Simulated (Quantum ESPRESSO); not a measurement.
# Cu(111), 5 layers against a metal electrode, stepped through the charge of the slab, part 2 of 4

What law, if any, do the results for Cu(111), 5 layers against a metal electrode follow against the charge of the slab?

Quantum ESPRESSO 7.5; plane-wave DFT, PBE, GBRV ultrasoft pseudopotentials.

So far. Step 2 (Variable-cell relaxation of the reference):  The last row is no step: it is a fresh SCF in the final cell with a new plane-wave basis, -1 meV from the row before.

**3. Relaxation with pw.x of the reference**

What the set-up leaves free in this member is relaxed.

System of this step: Cu(111), 5 layers. The cell holds 5 atoms: 5 Cu. Cell: a = 2.560 Å, b = 2.560 Å, c = 23.403 Å, α = 90.0°, β = 90.0°, γ = 60.0°. It derives from Cu. Vacuum lies along c.

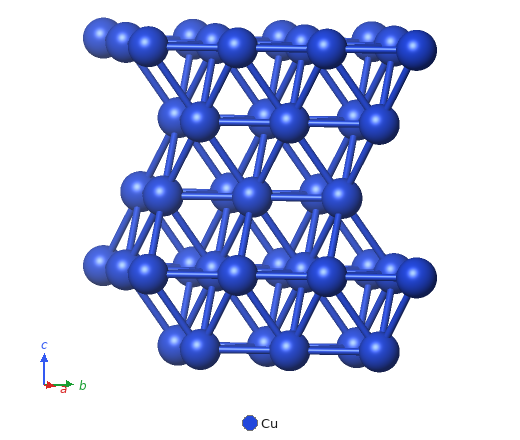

The cell of this step (copper blue). 2×3×1 cells are drawn. Some periodic images of atoms are drawn too.

ref.relax.in reads:

```
&control
  prefix = 'ref.relax'
  outdir = './out'
  pseudo_dir = './pseudo'
  nstep = 40
  forc_conv_thr = 0.001
  calculation = 'relax'
/
&system
  ibrav = 0
  nat = 5
  ntyp = 1
  ecutwfc = 40
  ecutrho = 200
  occupations = 'smearing'
  smearing = 'mv'
  degauss = 0.02
/
&electrons
  conv_thr = 1e-08
  mixing_beta = 0.4
  electron_maxstep = 120
  mixing_mode = 'local-TF'
/
&ions
/
ATOMIC_SPECIES
  Cu  63.5460  cu_pbe_v1.2.uspp.F.UPF
CELL_PARAMETERS angstrom
  2.55984579862552 0.00000000000000 0.00000000000000
  1.27992289931276 2.21689149138057 0.00000000000000
  0.00000000000000 0.00000000000000 23.40267336080952
ATOMIC_POSITIONS crystal
  Cu  0.666666666700 0.666666666700 0.321378924531
  Cu  0.000000000000 0.000000000000 0.410689462265
  Cu  0.333333333300 0.333333333300 0.500000000000 0 0 0
  Cu  0.666666666700 0.666666666700 0.589310537735
  Cu  0.000000000000 0.000000000000 0.678621075469
K_POINTS automatic
  12 12 1 0 0 0
```

Command:

```sh
OMP_NUM_THREADS=1 mpirun -n 4 pw.x -nk 4 -in ref.relax.in > ref.relax.out
```

The log of the run:

```text
[banner, memory and clock lines left out]
Program PWSCF v.7.5 starts

          URL

     Message from routine setup:
     using ibrav=0 with symmetry is DISCOURAGED, use correct ibrav instead

     G-vector sticks info

     bravais-lattice index     =            0
     lattice parameter (alat)  =       4.8374  a.u.
     unit-cell volume          =     896.2317 (a.u.)^3
     number of atoms/cell      =            5
     number of atomic types    =            1
     number of electrons       =        95.00
     number of Kohn-Sham states=           58
     kinetic-energy cutoff     =      40.0000  Ry
     charge density cutoff     =     200.0000  Ry
     scf convergence threshold =      1.0E-08
     mixing beta               =       0.4000
     number of iterations used =            8  local-TF  mixing
     energy convergence thresh.=      1.0E-04
     force convergence thresh. =      1.0E-03
     Exchange-correlation= SLA  PW   PBE  PBE
                           (   1   4   3   4   0   0   0)
     nstep                     =           40

     celldm(1)=   4.837407  celldm(2)=   0.000000  celldm(3)=   0.000000
     celldm(4)=   0.000000  celldm(5)=   0.000000  celldm(6)=   0.000000

     crystal axes: (cart. coord. in units of alat)
               a(1) = (   1.000000   0.000000   0.000000 )
               a(2) = (   0.500000   0.866025   0.000000 )
               a(3) = (   0.000000   0.000000   9.142220 )

     reciprocal axes: (cart. coord. in units 2 pi/alat)
               b(1) = (  1.000000 -0.577350  0.000000 )
               b(2) = (  0.000000  1.154701  0.000000 )
               b(3) = (  0.000000  0.000000  0.109383 )

     PseudoPot. # 1 for Cu read from file:
     ./pseudo/cu_pbe_v1.2.uspp.F.UPF
     Pseudo is Ultrasoft + core correction, Zval = 19.0
     Generated by new atomic code, or converted to UPF format
     Using radial grid of  867 points,  6 beta functions with:
                l(1) =   0
                l(2) =   0
                l(3) =   1
                l(4) =   1
                l(5) =   2
                l(6) =   2
     Q(r) pseudized with  8 coefficients,  rinner =    1.150   1.150   1.150
                                                       1.150   1.150

     atomic species   valence    mass     pseudopotential
     Cu               19.00    63.54600     Cu( 1.00)

     12 Sym. Ops., with inversion, found ( 6 have fractional translation)

   Cartesian axes

     site n.     atom                  positions (alat units)
         1        Cu     tau(   1) = (   1.0000000   0.5773503   2.9381168  )
         2        Cu     tau(   2) = (   0.0000000   0.0000000   3.7546134  )
         3        Cu     tau(   3) = (   0.5000000   0.2886751   4.5711100  )
         4        Cu     tau(   4) = (   1.0000000   0.5773503   5.3876066  )
         5        Cu     tau(   5) = (   0.0000000   0.0000000   6.2041031  )

     number of k points=    19  Marzari-Vanderbilt smearing, width (Ry)=  0.0200
                       cart. coord. in units 2pi/alat
        k(    1) = (   0.0000000   0.0000000   0.0000000), wk =   0.0138889
        k(    2) = (   0.0000000   0.0962250   0.0000000), wk =   0.0833333
        k(    3) = (   0.0000000   0.1924501   0.0000000), wk =   0.0833333
        k(    4) = (   0.0000000   0.2886751   0.0000000), wk =   0.0833333
        k(    5) = (   0.0000000   0.3849002   0.0000000), wk =   0.0833333
        k(    6) = (   0.0000000   0.4811252   0.0000000), wk =   0.0833333
        k(    7) = (   0.0000000  -0.5773503   0.0000000), wk =   0.0416667
        k(    8) = (   0.0833333   0.1443376   0.0000000), wk =   0.0833333
        k(    9) = (   0.0833333   0.2405626   0.0000000), wk =   0.1666667
        k(   10) = (   0.0833333   0.3367877   0.0000000), wk =   0.1666667
        k(   11) = (   0.0833333   0.4330127   0.0000000), wk =   0.1666667
        k(   12) = (   0.0833333  -0.6254628   0.0000000), wk =   0.1666667
        k(   13) = (   0.1666667   0.2886751   0.0000000), wk =   0.0833333
        k(   14) = (   0.1666667   0.3849002   0.0000000), wk =   0.1666667
        k(   15) = (   0.1666667  -0.6735753   0.0000000), wk =   0.1666667
        k(   16) = (   0.1666667  -0.5773503   0.0000000), wk =   0.0833333
        k(   17) = (   0.2500000  -0.7216878   0.0000000), wk =   0.0833333
        k(   18) = (   0.2500000  -0.6254628   0.0000000), wk =   0.1666667
        k(   19) = (   0.3333333  -0.5773503   0.0000000), wk =   0.0277778

     Dense  grid:    42655 G-vectors     FFT dimensions: (  24,  24, 200)

     Smooth grid:    30635 G-vectors     FFT dimensions: (  24,  24, 180)

     Initial potential from superposition of free atoms

     starting charge      90.0000, renormalised to      95.0000

     negative rho (up, down):  1.299E-04 0.000E+00
     Starting wfcs are   65 randomized atomic wfcs

     per-process dynamical memory:    56.7 Mb

     Self-consistent Calculation

     iteration #  1     ecut=    40.00 Ry     beta= 0.40
     Davidson diagonalization with overlap
     ethr =  1.00E-02,  avg # of iterations =  6.8

     negative rho (up, down):  3.016E-02 0.000E+00

     total energy              =   -2012.95090943 Ry
     estimated scf accuracy    <      55.49323218 Ry

     iteration #  2     ecut=    40.00 Ry     beta= 0.40
     Davidson diagonalization with overlap
     ethr =  1.00E-02,  avg # of iterations =  3.4

     negative rho (up, down):  1.055E-02 0.000E+00

     total energy              =   -2018.81827852 Ry
     estimated scf accuracy    <       0.23701410 Ry

     iteration #  3     ecut=    40.00 Ry     beta= 0.40
     Davidson diagonalization with overlap
     ethr =  2.49E-04,  avg # of iterations =  5.4

     negative rho (up, down):  3.501E-04 0.000E+00

     total energy              =   -2018.83696104 Ry
     estimated scf accuracy    <       0.13390035 Ry

     iteration #  4     ecut=    40.00 Ry     beta= 0.40
     Davidson diagonalization with overlap
     ethr =  1.41E-04,  avg # of iterations =  1.3

     negative rho (up, down):  1.542E-05 0.000E+00

     total energy              =   -2018.84585989 Ry
     estimated scf accuracy    <       0.04079321 Ry

     iteration #  5     ecut=    40.00 Ry     beta= 0.40
     Davidson diagonalization with overlap
     ethr =  4.29E-05,  avg # of iterations =  1.4

     negative rho (up, down):  2.795E-04 0.000E+00

     total energy              =   -2018.84287328 Ry
     estimated scf accuracy    <       0.03206075 Ry

     iteration #  6     ecut=    40.00 Ry     beta= 0.40
     Davidson diagonalization with overlap
[...]
-65.3690 -65.3507 -65.3501 -65.3302 -65.3193 -65.2887 -65.1254 -65.1254
   -65.0897 -65.0897 -65.0526 -65.0526  -1.8988  -1.2359  -0.3550   0.3167
     0.5835   0.7137   0.9955   1.0768   1.2048   1.3560   1.6151   1.7140
     1.7410   1.8123   1.8820   1.9618   2.1581   2.2838   2.3568   2.5133
     2.5287   2.6992   2.7774   2.8109   2.8855   2.9206   2.9888   3.2909
     4.5498   6.4910   8.3739  10.9021  11.8196  12.0344  13.2761  13.7107
    13.9976  14.5000

          k = 0.0833 0.4330 0.0000 (  3834 PWs)   bands (ev):

  -107.9755-107.9754-107.9346-107.6968-107.6968 -65.4096 -65.4032 -65.3770
   -65.3671 -65.3560 -65.3552 -65.3366 -65.3287 -65.2936 -65.1419 -65.1419
   -65.0949 -65.0949 -65.0509 -65.0509  -0.8003  -0.4347  -0.0691   0.3097
     0.4495   0.5928   0.7949   1.0565   1.3395   1.5352   1.5840   1.6547
     1.7726   1.9673   2.0984   2.3056   2.3611   2.4537   2.6636   2.6891
     2.7262   2.8521   2.9221   3.0015   3.0482   3.3312   3.5156   4.1377
     5.6600   7.6906   9.8457  10.4038  11.1332  12.2265  12.9961  13.5653
    13.7858  14.1082

          k = 0.0833-0.6255 0.0000 (  3837 PWs)   bands (ev):

  -107.9743-107.9743-107.9336-107.6957-107.6957 -65.4188 -65.4128 -65.3791
   -65.3620 -65.3589 -65.3584 -65.3431 -65.3316 -65.2965 -65.1514 -65.1514
   -65.0978 -65.0978 -65.0499 -65.0499  -0.2866  -0.1162   0.0320   0.2976
     0.3395   0.5198   0.6455   1.0184   1.3518   1.5353   1.6645   1.7136
     1.8133   2.0387   2.2261   2.4770   2.5756   2.7436   2.7679   2.8756
     2.9077   2.9636   3.0277   3.0798   3.1415   4.2861   4.8124   5.4898
     6.4404   7.0276   8.8549   9.6806  10.4272  11.3432  12.7993  13.1743
    14.6951  15.1861

          k = 0.1667 0.2887 0.0000 (  3809 PWs)   bands (ev):

  -107.9779-107.9777-107.9368-107.6991-107.6991 -65.3932 -65.3817 -65.3762
   -65.3693 -65.3519 -65.3517 -65.3291 -65.3157 -65.2900 -65.1208 -65.1208
   -65.0910 -65.0910 -65.0528 -65.0528  -2.0594  -1.3579  -0.3853   0.3843
     0.6839   0.8732   0.9423   1.0600   1.1655   1.3217   1.4942   1.5029
     1.5877   1.6708   1.9340   2.0084   2.0969   2.1934   2.3497   2.4663
     2.5193   2.6652   2.7899   2.7923   2.9070   2.9349   2.9553   3.3152
     4.4759   6.3516   8.1535  10.7603  11.6348  11.8527  13.4072  13.6794
    15.5447  15.5586

          k = 0.1667 0.3849 0.0000 (  3828 PWs)   bands (ev):

  -107.9759-107.9757-107.9349-107.6971-107.6971 -65.4024 -65.3956 -65.3750
   -65.3699 -65.3596 -65.3594 -65.3327 -65.3258 -65.2974 -65.1345 -65.1345
   -65.0989 -65.0989 -65.0511 -65.0511  -0.9442  -0.4687   0.0601   0.4237
     0.6573   0.8302   0.9279   1.1058   1.1272   1.3160   1.4880   1.5593
     1.7016   1.7440   1.8733   1.9326   2.1580   2.3329   2.3617   2.5524
     2.6378   2.7588   2.9401   2.9867   3.0398   3.4297   3.5737   4.1775
     5.5740   7.6002   9.7235  11.7567  12.2540  12.9677  13.1890  13.4848
    14.3730  14.4561

          k = 0.1667-0.6736 0.0000 (  3857 PWs)   bands (ev):

  -107.9743-107.9743-107.9336-107.6957-107.6957 -65.4115 -65.4056 -65.3760
   -65.3683 -65.3654 -65.3628 -65.3383 -65.3305 -65.3030 -65.1443 -65.1443
   -65.1050 -65.1050 -65.0499 -65.0498  -0.1477   0.0411   0.1911   0.4383
     0.5194   0.7089   0.8519   1.0677   1.2086   1.3408   1.5080   1.6532
     1.7783   1.8575   2.0711   2.1731   2.2217   2.3934   2.5899   2.6568
     2.6777   2.8310   2.9961   3.0312   3.1092   4.3665   4.7381   5.5961
     6.9889   8.4766   9.5554  10.3017  11.1449  12.0163  13.1932  13.5829
    14.0066  14.5833

          k = 0.1667-0.5774 0.0000 (  3859 PWs)   bands (ev):

  -107.9738-107.9737-107.9331-107.6951-107.6951 -65.4149 -65.4092 -65.3772
   -65.3688 -65.3680 -65.3610 -65.3415 -65.3315 -65.3051 -65.1478 -65.1478
   -65.1073 -65.1073 -65.0494 -65.0494   0.0252   0.1029   0.3102   0.4568
     0.4808   0.7243   0.7505   1.0574   1.1886   1.3527   1.6187   1.6744
     1.7216   1.9446   2.0542   2.3003   2.3892   2.4271   2.6481   2.7434
     2.8558   2.8837   2.9458   3.0060   3.0668   5.6148   6.0469   6.4886
     6.9485   7.3343   8.9636   9.9072  10.6217  11.7712  12.7540  13.4508
    13.9164  14.2814

          k = 0.2500-0.7217 0.0000 (  3857 PWs)   bands (ev):

  -107.9743-107.9743-107.9336-107.6957-107.6957 -65.4066 -65.4007 -65.3755
   -65.3736 -65.3677 -65.3649 -65.3356 -65.3294 -65.3073 -65.1395 -65.1395
   -65.1098 -65.1098 -65.0498 -65.0498  -0.0553   0.1413   0.3453   0.4540
     0.7180   0.7797   0.9239   1.0401   1.2263   1.2488   1.4282   1.4721
     1.7916   1.8172   1.8649   1.9137   2.1570   2.2982   2.4391   2.5412
     2.5813   2.8129   3.0081   3.0327   3.1045   4.3861   4.7551   5.6454
     7.1107   9.0654  10.8951  11.2038  11.5091  12.0757  12.2893  13.3401
    13.5143  14.1467

          k = 0.2500-0.6255 0.0000 (  3871 PWs)   bands (ev):

  -107.9735-107.9734-107.9328-107.6948-107.6948 -65.4072 -65.4018 -65.3828
   -65.3797 -65.3691 -65.3629 -65.3386 -65.3298 -65.3143 -65.1404 -65.1404
   -65.1181 -65.1181 -65.0491 -65.0491   0.3406   0.3680   0.5264   0.6135
     0.6513   0.8152   0.8990   0.9846   1.0725   1.2739   1.4313   1.5183
     1.8155   1.8513   1.9740   1.9933   2.1517   2.3370   2.4764   2.5469
     2.7330   2.8598   2.9308   2.9752   3.0335   5.9298   6.4686   7.4110
     8.2168   8.7505   9.5487  10.5215  10.6779  11.1937  11.6797  12.5481
    12.9255  13.8981

          k = 0.3333-0.5774 0.0000 (  3879 PWs)   bands (ev):

  -107.9731-107.9731-107.9325-107.6945-107.6945 -65.4000 -65.3931 -65.3931
   -65.3916 -65.3652 -65.3652 -65.3389 -65.3242 -65.3242 -65.1313 -65.1313
   -65.1306 -65.1306 -65.0488 -65.0488   0.5840   0.6421   0.6421   0.7150
     0.7150   0.7674   0.7706   0.9483   0.9483   1.3088   1.4805   1.4805
     1.8230   1.8348   1.8706   1.8706   2.2905   2.2905   2.4112   2.4762
     2.8284   2.8284   2.8948   2.9298   2.9298   7.9404   7.9404   8.1146
     8.3901   8.9086   8.9086   9.8846   9.8846  10.5034  11.1498  12.2959
    12.2959  14.0608

     the Fermi energy is     4.5310 ev

!    total energy              =   -2018.84065601 Ry
     estimated scf accuracy    <          6.9E-11 Ry
     smearing contrib. (-TS)   =      -0.00012072 Ry
     internal energy E=F+TS    =   -2018.84053529 Ry

     The total energy is F=E-TS. E is the sum of the following terms:
     one-electron contribution =  -14315.56143433 Ry
     hartree contribution      =    7175.39352085 Ry
     xc contribution           =    -193.95687191 Ry
     ewald contribution        =    5315.28425011 Ry

     convergence has been achieved in  11 iterations

     negative rho (up, down):  6.553E-05 0.000E+00

     Forces acting on atoms (cartesian axes, Ry/au):

     atom    1 type  1   force =     0.00000000    0.00000000    0.00098917
     atom    2 type  1   force =     0.00000000   -0.00000000    0.00004456
     atom    3 type  1   force =     0.00000000    0.00000000    0.00000000
     atom    4 type  1   force =     0.00000000    0.00000000   -0.00004456
     atom    5 type  1   force =     0.00000000    0.00000000   -0.00098917

     Total force =     0.001400     Total SCF correction =     0.000077
     Energy error            =      3.0E-06 Ry
     Gradient error          =      9.9E-04 Ry/Bohr

     bfgs converged in   3 scf cycles and   2 bfgs steps
     (criteria: energy <  1.0E-04 Ry, force <  1.0E-03 Ry/Bohr)

     End of BFGS Geometry Optimization

     Final energy             =   -2018.8406560060 Ry

     File ./out/ref.relax.bfgs deleted, as requested
Begin final coordinates

ATOMIC_POSITIONS (crystal)
Cu               0.6666666667        0.6666666667        0.3214375852
Cu              -0.0000000000       -0.0000000000        0.4106878140
Cu               0.3333333333        0.3333333333        0.5000000000    0   0   0
Cu               0.6666666667        0.6666666667        0.5893121860
Cu               0.0000000000        0.0000000000        0.6785624148
End final coordinates

     XML data file, charge density, pseudopotentials, collected wavefunctions

                                        0.00s GPU  (     716 calls)
```

Run time: 72 s. Hardware: 4 MPI ranks of Intel Xeon Platinum 8488C (Sapphire Rapids), shared host; peak memory 0.49 GiB; 4.8 min of CPU time.

No atom moved by 0.005 Å in the relaxation.

 On the free atoms the largest force ends at 0.025 eV/Å.

Read from the output:

```
free energy  : -27467.7264 eV
Fermi energy : 4.531 eV
```

(Part 2 of 4 ends here.)

[Logs are printed without paths, hosts, clocks, repeated set-up lines and the standing remarks that a program may print on its own settings, such as how far it seeks lower states.]

[Hosts, paths, dates, database ids (printed as entryN), source tags and the programs' standing remarks are cut or masked in the printed files.]

[Maps of the electrostatic potential energy from the unnamed code leave out the sawtooth potential of an applied field or a dipole correction, so their vacuum need not be flat; planar profiles and work functions include it.]
